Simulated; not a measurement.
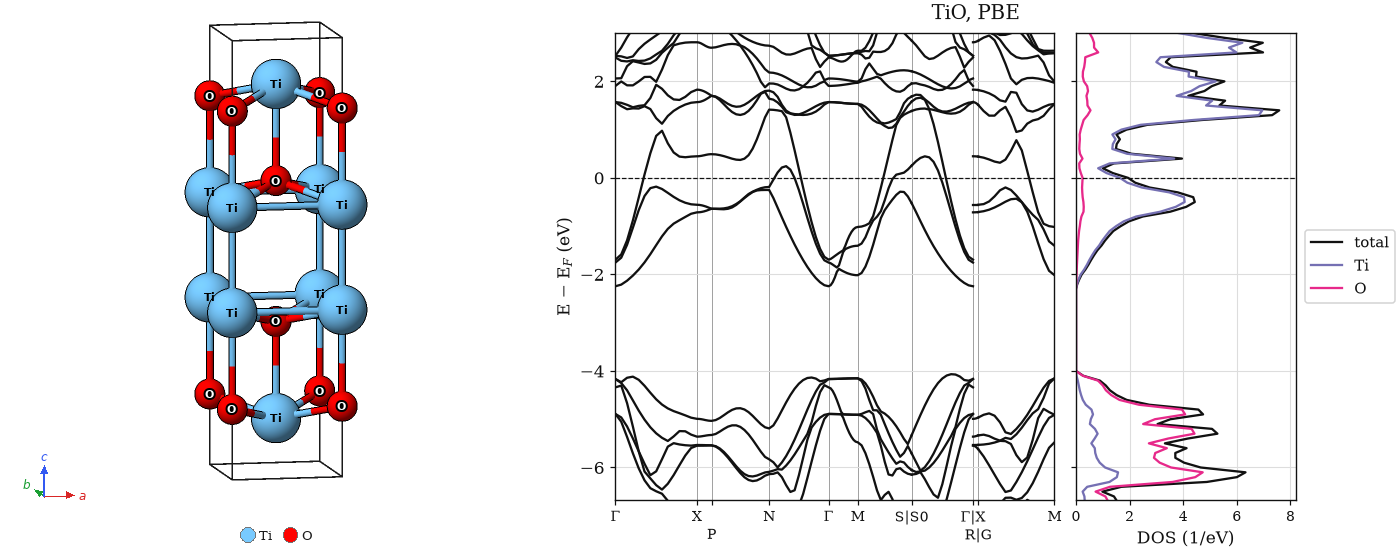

Band structure and density of states, beside the structure. Energies are counted from the Fermi level. The partial curves are projected on Löwdin-orthogonalised atomic shells.

System: TiO, space group I4/mmm, 4 atoms in the cell.

Computed with an electronic-structure code: DFT PBE, scalar-relativistic, plane waves, PAW, no spin polarisation, 22×22×22 k mesh, 420 eV cutoff, Gaussian smearing of 0.1 eV.

Question: Metal, semiconductor or insulator?

Answer: A metal: 2 bands cross the Fermi level along this path.

Question: Which levels at M lie nearest to the Fermi level?

Answer: At M the nearest levels lie 1.02 eV below and 1.53 eV above the Fermi level.

The structure is an invented one, so it need not be a known or stable phase.

The PBE single point behind this (4 atoms in its input) took 1.9 min on one thread of Intel Xeon Platinum 8488C (Sapphire Rapids), with a peak memory of 1.4 GiB. The host was shared with other jobs. The program was a development build.
